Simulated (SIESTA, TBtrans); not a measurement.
# Green-function transport: 5 atomic layers of AlAs(001), As-terminated, between Pt(100) leads (relaxed at zero bias, lead layers held)

Aim: how much does the transmission of 5 atomic layers of AlAs(001), As-terminated, between Pt(100) leads (relaxed at zero bias, lead layers held) hang on the level of theory, and what does each level cost? The current runs along the third cell vector; the first and last atoms are layers of the leads.

Method: PBE, numerical atomic orbitals (DZP), PseudoDojo norm-conserving files converted to PSML; other levels are named step by step, in the first sound run; inputs show where later runs differ, in SIESTA 5.4.2 and TBtrans 5.4.2.

### Step 1. The starting structure

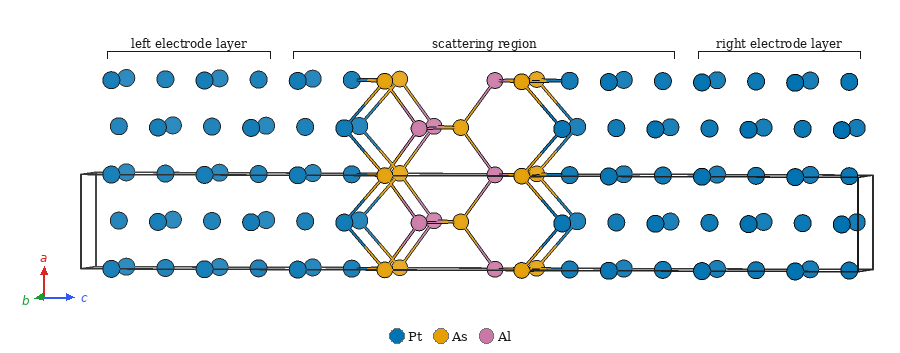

The cell as given, from the side, with the c axis across the page (platinum blue, arsenic orange, aluminium pink). 2×1×1 cells are drawn. Some periodic images of atoms are drawn too.

The cell holds 31 atoms: 26 Pt, 3 As and 2 Al. Cell: a = 3.970 Å, b = 3.970 Å, c = 33.105 Å, α = 90.0°, β = 90.0°, γ = 90.0°. Regions: left electrode layer, 8 atoms (8 Pt); scattering region, 15 atoms (10 Pt, 3 As and 2 Al); right electrode layer, 8 atoms (8 Pt). The structure's axis is c.

### Step 2. Relaxation with the leads held

The cell was put together by a script, and a conductance hangs on how the channel binds, so the channel relaxes first, in a cell of fixed length. The input lists the atoms that are held; the electrode layers are among them, since they must match the electrode run.

File RELAX.fdf:

```
SystemLabel RELAX
NumberOfAtoms 31
NumberOfSpecies 3
%block ChemicalSpeciesLabel
  1 78 Pt
  2 33 As
  3 13 Al
%endblock ChemicalSpeciesLabel
LatticeConstant 1.0 Ang
%block LatticeVectors
  3.970000 0.000000 0.000000
  0.000000 3.970000 0.000000
  0.000000 0.000000 33.104624
%endblock LatticeVectors
AtomicCoordinatesFormat Ang
%block AtomicCoordinatesAndAtomicSpecies
  0.000000 0.000000 0.992500 1
  1.985000 1.985000 0.992500 1
  1.985000 0.000000 2.977500 1
  0.000000 1.985000 2.977500 1
  0.000000 0.000000 4.962500 1
  1.985000 1.985000 4.962500 1
  1.985000 0.000000 6.947500 1
  0.000000 1.985000 6.947500 1
  0.000000 0.000000 8.932500 1
  1.985000 1.985000 8.932500 1
  1.985000 0.000000 10.917500 1
  0.000000 1.985000 10.917500 1
  0.000000 0.000000 12.642804 2
  1.985000 0.000000 14.101308 3
  1.985000 1.985000 15.559812 2
  0.000000 1.985000 17.018316 3
  0.000000 0.000000 18.476819 2
  1.985000 0.000000 20.202124 1
  0.000000 1.985000 20.202124 1
  0.000000 0.000000 22.187124 1
  1.985000 1.985000 22.187124 1
  1.985000 0.000000 24.172124 1
  0.000000 1.985000 24.172124 1
  0.000000 0.000000 26.157124 1
  1.985000 1.985000 26.157124 1
  1.985000 0.000000 28.142124 1
  0.000000 1.985000 28.142124 1
  0.000000 0.000000 30.127124 1
  1.985000 1.985000 30.127124 1
  1.985000 0.000000 32.112124 1
  0.000000 1.985000 32.112124 1
%endblock AtomicCoordinatesAndAtomicSpecies
XC.Functional GGA
XC.Authors PBE
PAO.BasisSize DZP
PAO.EnergyShift 0.01 Ry
PAO.SplitNorm 0.15
Mesh.Cutoff 200 Ry
ElectronicTemperature 1200 K
Spin non-polarized
MaxSCFIterations 100
SCF.MustConverge false
SCF.DM.Tolerance 0.001
SCF.H.Tolerance 0.01 eV
SCF.Mixer.Method Pulay
SCF.Mixer.Weight 0.1
SCF.Mixer.History 8
WriteMullikenPop 1
%block kgrid.MonkhorstPack
  4 0 0 0.0
  0 4 0 0.0
  0 0 1 0.0
%endblock kgrid.MonkhorstPack
Diag.ParallelOverK true
MD.TypeOfRun Broyden
MD.Steps 14
MD.MaxForceTol 0.1 eV/Ang
MD.MaxDispl 0.15 Ang
Geometry.Must.Converge false
WriteForces true
WriteMDXmol true
%block Geometry.Constraints
  atom [1 -- 8]
  atom [24 -- 31]
%endblock Geometry.Constraints
```

On the command line:

```
$ OMP_NUM_THREADS=1 mpirun -n 4 siesta RELAX.fdf > relax.out
```

What it wrote:

```text
[set-up: chosen lines alone; mixer, timer, moment and ruler lines and repeats of a warning are left out throughout]
                           *  WELCOME TO SIESTA  *
reinit: Reading from file RELAX.fdf
reinit: System Label: RELAX
Semicore shell(s) with  8 electrons included in the valence for Pt
Semicore shell(s) with 10 electrons included in the valence for As
%block PAO.Basis                 # Define Basis set
# WARNING: This information might be incomplete!
Pt                    5                    # Species label, number of l-shells
 n=5   0   1                         # n, l, Nzeta
   2.496
   1.000
 n=6   0   2                         # n, l, Nzeta
   6.393      4.658
   1.000      1.000
 n=5   1   1                         # n, l, Nzeta
   2.949
   1.000
 n=6   1   1                         # n, l, Nzeta
   6.393
   1.000
 n=5   2   2                         # n, l, Nzeta
   4.859      3.270
   1.000      1.000
As                    4                    # Species label, number of l-shells
 n=4   0   2                         # n, l, Nzeta
   4.878      3.442
   1.000      1.000
 n=4   1   2                         # n, l, Nzeta
   6.330      4.543
   1.000      1.000
 n=3   2   1                         # n, l, Nzeta
   2.547
   1.000
 n=4   2   1                         # n, l, Nzeta
   6.330
   1.000
Al                    2                    # Species label, number of l-shells
 n=3   0   2                         # n, l, Nzeta
   6.130      4.449
   1.000      1.000
 n=3   1   2 P   1                   # n, l, Nzeta, Polarization, NzetaPol
   7.969      5.883
   1.000      1.000
%endblock PAO.Basis
siesta: System type = bulk
initatomlists: Number of atoms, orbitals, and projectors:     31   574   922
redata: Spin configuration                          = none
redata: Mesh Cutoff                                 =   200.0000 Ry
redata: Max. number of SCF Iter                     =      100
Total number of electrons:   519.000000
siesta: k-grid: Number of k-points = 11
  [ 1 -- 8 ]
  [ 24 -- 31 ]
                        Begin Broyden opt. move =      0
Attempting to read DM from file... Failed...
InitMesh: MESH = 36 x 36 x 288 = 373248
InitMesh: Mesh cutoff (required, used) =   200.000   209.175 Ry
[...]
iscf     Eharris(eV)        E_KS(eV)     FreeEng(eV)     dDmax    Ef(eV) dHmax(eV)
   scf:    1   -96896.090411   -99730.513307   -99732.057037  1.019472  0.190856254.573779
   scf:    2   247180.196008     8268.897096     8268.319167 39.406603  0.027116**********
   scf:    3   -90586.072505   -99190.719454   -99191.441979 39.670360 -0.986689180.440750
   scf:    4   -99198.269490  -100742.966719  -100744.107542  0.848955 -1.095962128.587642
   scf:    5  -100732.696479  -100861.398520  -100862.746889  0.359782 -1.277861 99.460815
   scf:    6  -100908.200917  -100920.464383  -100921.832413  0.078153 -1.282247 86.320142
   scf:    7   -98208.804039  -100391.314192  -100392.576062  0.403725 -1.252401190.167936
   scf:    8  -100806.288667  -100628.724234  -100630.088697  0.116092 -1.418057155.394058
   scf:    9   -99873.174342  -100905.340292  -100906.679011  0.379567 -1.913495 92.550943
   scf:   10   -97666.911986   -99657.245466   -99658.301806  0.310348 -2.106059252.333815
   scf:   11  -101472.442251  -100975.331222  -100976.707590  0.250720 -2.309544 92.009081
   scf:   12  -101127.362329  -101058.316701  -101059.744461  0.045190 -2.261771 64.913466
[... 76 or more further cycles, with the geometry moves between them ...]
   scf:    3  -104873.170241  -100746.168815  -100747.517442 48.539689 -2.425962138.369332
   scf:    4  -101025.774597  -101085.352206  -101086.841469  0.169318 -2.425970 53.493689
   scf:    5  -101149.656130  -101122.415036  -101123.928679  0.033160 -2.439937 33.164571
   scf:    6  -101108.981896  -101115.906917  -101117.417314  0.006984 -2.440709 37.389262
   scf:    7  -101155.279047  -101142.998850  -101144.523818  0.031924 -2.430695 10.679845
   scf:    8  -101145.881142  -101145.604320  -101147.131012  0.013473 -2.426596  0.629825
   scf:    9  -101145.532681  -101145.594760  -101147.120918  0.002474 -2.426197  0.963183
   scf:   10  -101145.463546  -101145.581128  -101147.107405  0.002579 -2.427277  1.241057
   scf:   11  -101145.610036  -101145.614499  -101147.140714  0.001878 -2.426634  0.086971
   scf:   12  -101145.614829  -101145.614713  -101147.140906  0.000490 -2.426623  0.027736
   scf:   13  -101145.614723  -101145.614730  -101147.140957  0.000655 -2.426538  0.011768
   scf:   14  -101145.614682  -101145.614708  -101147.140965  0.000183 -2.426497  0.006469
SCF Convergence by DM+H criterion
max |DM_out - DM_in|         :     0.0001825879
max |H_out - H_in|      (eV) :     0.0064687889
SCF cycle converged after 14 iterations
[...]
siesta: E_KS(eV) =          -101145.6147
[...]
Max    0.097436    constrained
[...]
outcoor: Relaxed atomic coordinates (Ang):
[...]
siesta: Final energy (eV):
siesta:  Band Struct. =  -16675.496535
siesta:       Kinetic =   32617.256358
siesta:       Hartree =   84058.993326
siesta:         Edftu =       0.000000
siesta:       Eso     =       0.000000
siesta:    Ext. field =       0.000000
siesta:         Exch. =  -17676.434888
siesta:         Corr. =   -1127.213714
siesta:     Bulk bias =       0.000000
siesta:   Exch.-corr. =  -18803.648602
siesta:  Ion-electron = -203994.360406
siesta:       Ion-ion =    4976.144617
siesta:       Ekinion =       0.000000
siesta: D3 dispersion =       0.000000
siesta:         Total = -101145.614708
siesta:         Fermi =      -2.426497
siesta: Atomic forces (eV/Ang):
siesta:      1    0.000000   -0.000000    0.053325
siesta:      2    0.000000    0.000000   -0.021502
siesta:      3   -0.000000    0.000000   -0.015500
siesta:      4    0.000000   -0.000000    0.043765
siesta:      5   -0.000000    0.000000   -0.079063
siesta:      6   -0.000000    0.000000    0.139122
siesta:      7    0.000000    0.000000    0.012027
siesta:      8    0.000000   -0.000000   -0.214855
siesta:      9   -0.000000   -0.000000   -0.073679
siesta:     10   -0.000000    0.000000   -0.007873
siesta:     11    0.000000   -0.000000   -0.020594
siesta:     12   -0.000000    0.000000    0.009197
siesta:     13    0.000000   -0.000001    0.080564
siesta:     14    0.000000    0.000000    0.012970
siesta:     15    0.000000    0.000000    0.005102
siesta:     16   -0.000000    0.000000    0.002747
siesta:     17   -0.000001   -0.000000   -0.063552
siesta:     18    0.000000   -0.000000   -0.002470
siesta:     19    0.000000   -0.000000    0.044358
siesta:     20   -0.000000   -0.000000    0.097436
siesta:     21    0.000000   -0.000000    0.040178
siesta:     22   -0.000000    0.000000   -0.022124
siesta:     23   -0.000000   -0.000000   -0.027642
siesta:     24   -0.000000    0.000000    0.154492
siesta:     25    0.000000    0.000000   -0.059609
siesta:     26    0.000000    0.000000   -0.047035
siesta:     27   -0.000000   -0.000000    0.024409
siesta:     28   -0.000000    0.000000   -0.045456
siesta:     29   -0.000000    0.000000    0.029702
siesta:     30   -0.000000   -0.000000    0.000199
siesta:     31    0.000000   -0.000000   -0.018722
siesta: ----------------------------------------
siesta:    Tot    0.000000   -0.000001    0.029917
[...]
WARNING: BASIS_ENTHALPY and BASIS_HARRIS_ENTHALPY files are deprecated. They will be removed in future releases.
[...]
Mulliken Atomic Populations:
Atom #   charge [q] valence [e]  Species
     1    -0.000483   18.000483  Pt
     2     0.000311   17.999689  Pt
     3     0.000553   17.999447  Pt
     4    -0.000506   18.000506  Pt
     5     0.001773   17.998227  Pt
     6    -0.002103   18.002103  Pt
     7    -0.006785   18.006785  Pt
     8    -0.001580   18.001580  Pt
     9     0.004132   17.995868  Pt
    10    -0.040986   18.040986  Pt
    11     0.010684   17.989316  Pt
    12     0.140219   17.859781  Pt
    13     0.120998   14.879002  As
    14    -0.564902    3.564902  Al
    15     0.678252   14.321748  As
    16    -0.565767    3.565767  Al
    17     0.120343   14.879657  As
    18     0.140538   17.859462  Pt
    19     0.010525   17.989475  Pt
    20     0.004577   17.995423  Pt
    21    -0.040519   18.040519  Pt
    22    -0.001408   18.001408  Pt
    23    -0.006629   18.006629  Pt
    24     0.000817   17.999183  Pt
    25    -0.002946   18.002946  Pt
    26    -0.000147   18.000147  Pt
    27     0.000960   17.999040  Pt
    28    -0.000472   18.000472  Pt
    29     0.000318   17.999682  Pt
    30     0.000140   17.999860  Pt
    31     0.000095   17.999905  Pt
--------------------
 Total     0.000000
[...]
Job completed
Job completed
```

The job ended after 9.6 min (4 MPI ranks of Arm Neoverse N1, shared host; peak memory 1.2 GiB).

Step by step:

```tsv
step	energy less that of the first step (eV)
1	0.0000
2	-0.0831
3	-0.1832
4	-0.1933
```

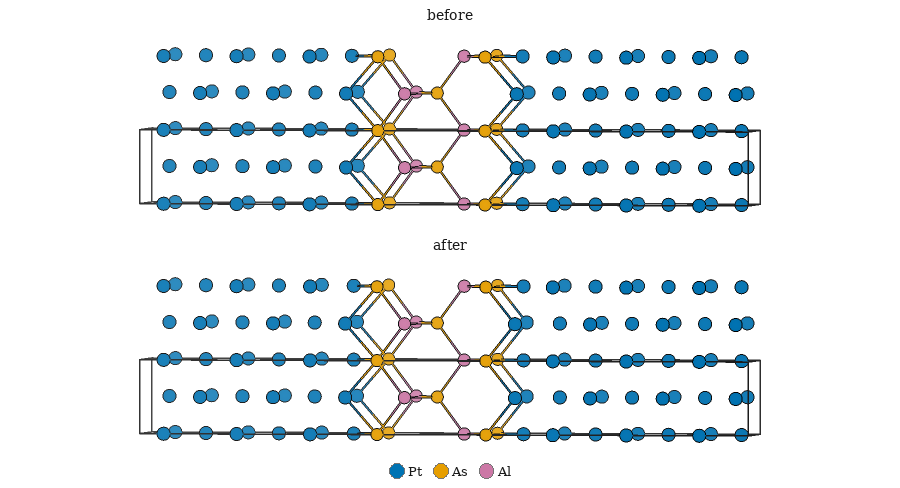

Before and after, at one scale.

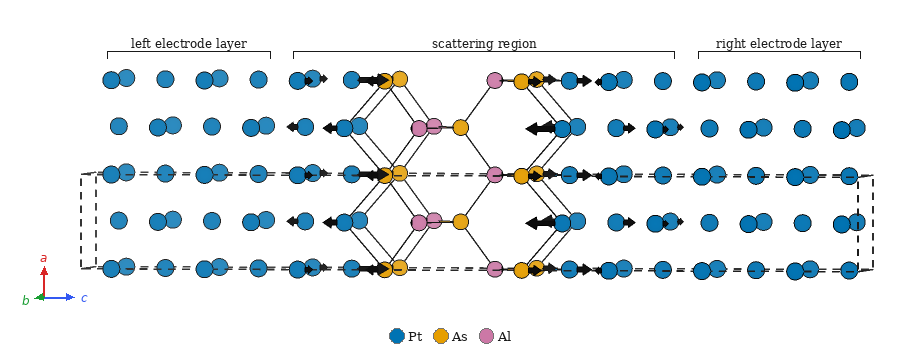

Displacements in the relaxation, exaggerated; the longest in the cell stands for 0.10 Å. 2×1×1 cells are drawn. Some periodic images of atoms are drawn too.

The atoms that moved most (Å):

```tsv
atom	dx	dy	dz	length
Pt12	0.000	0.000	0.100	0.100
Pt18	0.000	0.000	-0.098	0.098
Pt19	0.000	0.000	0.050	0.050
Pt11	0.000	0.000	-0.048	0.048
As17	0.000	0.000	0.044	0.044
As13	0.000	0.000	-0.042	0.042
Pt21	0.000	0.000	0.040	0.040
Pt10	0.000	0.000	-0.038	0.038
```

The relaxed structure:

```xyz
31
Lattice="3.9700 0.0000 0.0000 0.0000 3.9700 0.0000 0.0000 0.0000 33.1046" Properties=species:S:1:pos:R:3 pbc="T T T"
Pt    0.0000    0.0000    0.9925
Pt    1.9850    1.9850    0.9925
Pt    1.9850    0.0000    2.9775
Pt    0.0000    1.9850    2.9775
Pt    0.0000    0.0000    4.9625
Pt    1.9850    1.9850    4.9625
Pt    1.9850    0.0000    6.9475
Pt    0.0000    1.9850    6.9475
Pt    0.0000    0.0000    8.9595
Pt    1.9850    1.9850    8.8945
Pt    1.9850    0.0000   10.8692
Pt    0.0000    1.9850   11.0172
As    0.0000    0.0000   12.6005
Al    1.9850    0.0000   14.0948
As    1.9850    1.9850   15.5615
Al    0.0000    1.9850   17.0259
As    0.0000    0.0000   18.5211
Pt    1.9850    0.0000   20.1041
Pt    0.0000    1.9850   20.2525
Pt    0.0000    0.0000   22.1643
Pt    1.9850    1.9850   22.2272
Pt    1.9850    0.0000   24.1926
Pt    0.0000    1.9850   24.1710
Pt    0.0000    0.0000   26.1571
Pt    1.9850    1.9850   26.1571
Pt    1.9850    0.0000   28.1421
Pt    0.0000    1.9850   28.1421
Pt    0.0000    0.0000   30.1271
Pt    1.9850    1.9850   30.1271
Pt    1.9850    0.0000   32.1121
Pt    0.0000    1.9850   32.1121
```

This step gave:

| Item | Value |
| --- | --- |
| free energy | -101147.1410 eV |
| Fermi energy | -2.426 eV |
| orbitals | 574 |
| largest force component on a free atom | 0.09744 eV/Å |
| geometry steps | 5 |

The path lists 4 of the run's 5 geometries; the energy of the last one is missing from the table. From the first geometry to the last the energy changes by -0.200 eV.

### Step 3. The electrode

This step: PBE, numerical atomic orbitals (DZP), PseudoDojo norm-conserving files converted to PSML; periodic bulk run (SIESTA 5.4.2).

System of this step: principal layer of the lead. The cell holds 8 atoms: 8 Pt. Its edges and angles: a = 3.970 Å, b = 3.970 Å, c = 7.940 Å, α = 90.0°, β = 90.0°, γ = 90.0°. The structure's axis is c.

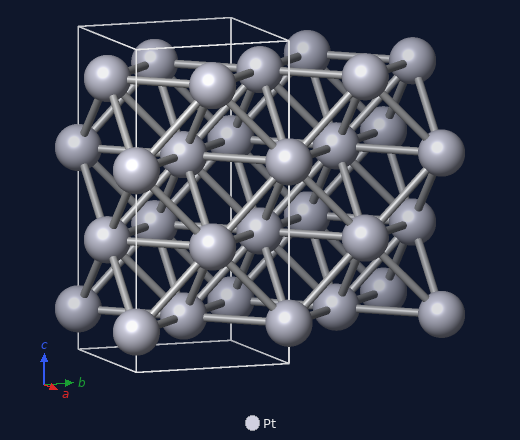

The cell of this step (platinum light grey). 1×2×1 cells are drawn. Some periodic images of atoms are drawn too.

The half-infinite leads enter through self-energies, which come from the Hamiltonian of one bulk principal layer. This run also gives the lead's Fermi level, to which the junction is matched.

File ELEC.fdf:

```
SystemLabel ELEC
NumberOfAtoms 8
NumberOfSpecies 3
%block ChemicalSpeciesLabel
  1 78 Pt
  2 33 As
  3 13 Al
%endblock ChemicalSpeciesLabel
LatticeConstant 1.0 Ang
%block LatticeVectors
  3.970000 0.000000 0.000000
  0.000000 3.970000 0.000000
  0.000000 0.000000 7.940000
%endblock LatticeVectors
AtomicCoordinatesFormat Ang
%block AtomicCoordinatesAndAtomicSpecies
  0.000000 0.000000 0.992500 1
  1.985000 1.985000 0.992500 1
  1.985000 0.000000 2.977500 1
  0.000000 1.985000 2.977500 1
  0.000000 0.000000 4.962500 1
  1.985000 1.985000 4.962500 1
  1.985000 0.000000 6.947500 1
  0.000000 1.985000 6.947500 1
%endblock AtomicCoordinatesAndAtomicSpecies
XC.Functional GGA
XC.Authors PBE
PAO.BasisSize DZP
PAO.EnergyShift 0.01 Ry
PAO.SplitNorm 0.15
Mesh.Cutoff 300 Ry
ElectronicTemperature 300 K
Spin non-polarized
MaxSCFIterations 200
SCF.MustConverge true
SCF.DM.Tolerance 0.0001
SCF.H.Tolerance 0.001 eV
SCF.Mixer.Method Pulay
SCF.Mixer.Weight 0.05
SCF.Mixer.History 10
WriteMullikenPop 1
%block kgrid.MonkhorstPack
  8 0 0 0.0
  0 8 0 0.0
  0 0 12 0.0
%endblock kgrid.MonkhorstPack
Diag.ParallelOverK true
TS.HS.Save true
TS.DE.Save true
```

On the command line:

```
$ OMP_NUM_THREADS=1 mpirun -n 4 siesta ELEC.fdf > periodic.lead.out
```

What it wrote:

```text
[set-up: chosen lines alone; mixer, timer, moment and ruler lines and repeats of a warning are left out throughout]
                           *  WELCOME TO SIESTA  *
reinit: Reading from file ELEC.fdf
reinit: System Label: ELEC
Semicore shell(s) with  8 electrons included in the valence for Pt
Semicore shell(s) with 10 electrons included in the valence for As
%block PAO.Basis                 # Define Basis set
# WARNING: This information might be incomplete!
Pt                    5                    # Species label, number of l-shells
 n=5   0   1                         # n, l, Nzeta
   2.496
   1.000
 n=6   0   2                         # n, l, Nzeta
   6.393      4.658
   1.000      1.000
 n=5   1   1                         # n, l, Nzeta
   2.949
   1.000
 n=6   1   1                         # n, l, Nzeta
   6.393
   1.000
 n=5   2   2                         # n, l, Nzeta
   4.859      3.270
   1.000      1.000
As                    4                    # Species label, number of l-shells
 n=4   0   2                         # n, l, Nzeta
   4.878      3.442
   1.000      1.000
 n=4   1   2                         # n, l, Nzeta
   6.330      4.543
   1.000      1.000
 n=3   2   1                         # n, l, Nzeta
   2.547
   1.000
 n=4   2   1                         # n, l, Nzeta
   6.330
   1.000
Al                    2                    # Species label, number of l-shells
 n=3   0   2                         # n, l, Nzeta
   6.130      4.449
   1.000      1.000
 n=3   1   2 P   1                   # n, l, Nzeta, Polarization, NzetaPol
   7.969      5.883
   1.000      1.000
%endblock PAO.Basis
siesta: System type = bulk
initatomlists: Number of atoms, orbitals, and projectors:      8   152   256
redata: Spin configuration                          = none
redata: Mesh Cutoff                                 =   300.0000 Ry
redata: Max. number of SCF Iter                     =      200
Total number of electrons:   144.000000
siesta: k-grid: Number of k-points = 424
Attempting to read DM from file... Failed...
InitMesh: MESH = 48 x 48 x 90 = 207360
InitMesh: Mesh cutoff (required, used) =   300.000   355.096 Ry
[...]
iscf     Eharris(eV)        E_KS(eV)     FreeEng(eV)     dDmax    Ef(eV) dHmax(eV)
   scf:    1   -28371.127373   -28402.120645   -28402.149347  1.024533  0.466691  9.488851
   scf:    2   -28409.007988   -28405.614736   -28405.644278  0.077536  0.211273  8.510720
   scf:    3   -28426.274392   -28419.865586   -28419.902505  0.588561 -2.044163  0.101860
   scf:    4   -28419.871325   -28419.872344   -28419.909075  0.014690 -1.982768  0.155258
   scf:    5   -28419.874592   -28419.873744   -28419.911260  0.011533 -2.054573  0.011317
   scf:    6   -28419.873745   -28419.873745   -28419.911264  0.000118 -2.055221  0.009503
   scf:    7   -28419.873738   -28419.873744   -28419.911273  0.000676 -2.060501  0.000355
mix: Pulay -- inversion failed, > SVD [rank/size] 3 / 6
   scf:    8   -28419.873744   -28419.873744   -28419.911273  0.000019 -2.060435  0.000077
SCF Convergence by DM+H criterion
max |DM_out - DM_in|         :     0.0000192685
max |H_out - H_in|      (eV) :     0.0000774603
SCF cycle converged after 8 iterations
[...]
siesta: E_KS(eV) =           -28419.8737
[...]
Max    0.005025    constrained
[...]
siesta: Final energy (eV):
siesta:  Band Struct. =   -4672.665857
siesta:       Kinetic =    8100.713363
siesta:       Hartree =    4254.473955
siesta:         Edftu =       0.000000
siesta:       Eso     =       0.000000
siesta:    Ext. field =       0.000000
siesta:         Exch. =   -4855.865259
siesta:         Corr. =    -313.940213
siesta:     Bulk bias =       0.000000
siesta:   Exch.-corr. =   -5169.805471
siesta:  Ion-electron =  -17576.542011
siesta:       Ion-ion =  -18028.713579
siesta:       Ekinion =       0.000000
siesta: D3 dispersion =       0.000000
siesta:         Total =  -28419.873744
siesta:         Fermi =      -2.060435
[...]
WARNING: BASIS_ENTHALPY and BASIS_HARRIS_ENTHALPY files are deprecated. They will be removed in future releases.
[...]
Mulliken Atomic Populations:
Atom #   charge [q] valence [e]  Species
     1     0.000000   18.000000  Pt
     2    -0.000000   18.000000  Pt
     3     0.000000   18.000000  Pt
     4    -0.000000   18.000000  Pt
     5     0.000000   18.000000  Pt
     6    -0.000000   18.000000  Pt
     7     0.000000   18.000000  Pt
     8    -0.000000   18.000000  Pt
--------------------
 Total     0.000000
[...]
Job completed
Job completed
```

The job ended after 43 s (4 MPI ranks; peak memory 0.83 GiB).

This step gave:

| Item | Value |
| --- | --- |
| free energy | -28419.9113 eV |
| Fermi energy | -2.060 eV |
| orbitals | 152 |
| largest coupling past the next principal layer | 0 eV |

SIESTA lists orbital radii in bohr. The longest on the lead's atoms, 6.39 bohr, is 3.38 Å, so two such orbitals overlap up to 6.77 Å; the nearest atoms of layers two apart are 10.12 Å apart. The projectors of the pseudopotentials let the Hamiltonian reach a little farther than the overlap.

The open system couples each principal layer to its neighbours alone. The stored Hamiltonian has no element past the next layer.

(Continued in part 2 of 3.)

[Logs are printed without paths, hosts, clocks, repeated set-up lines and the standing remarks that a program may print on its own settings, such as how far it seeks lower states.]

[Hosts, paths, dates, database ids (printed as entryN), source tags and the programs' standing remarks are cut or masked in the printed files.]

[The hand estimate by Mott's formula is printed only where it lies within 25 % of the full integral.]
